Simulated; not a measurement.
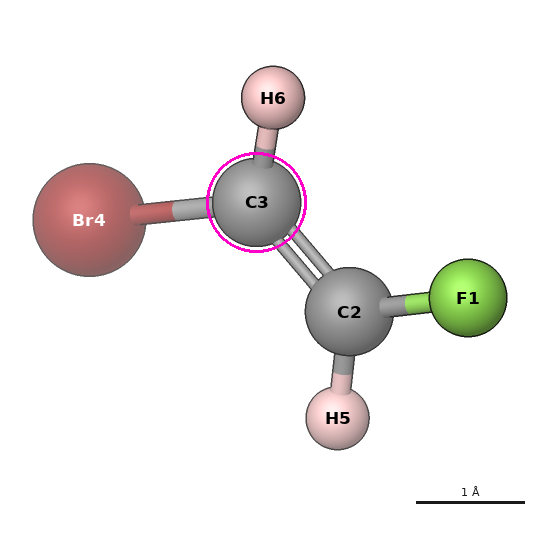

Orthographic view. Depth is shown by fading: the farther an atom, the more it takes the colour of the background. The computed structure is the end point of a PBE-D4/def2-SVP optimisation. No frequency run is at hand to confirm it as a minimum.

Which atoms are bonded to the circled atom?

The circled atom is C3; it is bonded to C2, Br4, H6.

Which two atoms are farthest apart in space?

F1 and Br4, 4.09 Å.

Which atom is farthest from the viewer?

Br4, 1.1 Å behind the mean position.

The calculation behind this (6 atoms in its input) took 9 s on 2 threads of Arm Neoverse V1. The host was shared, and the program was a development build.
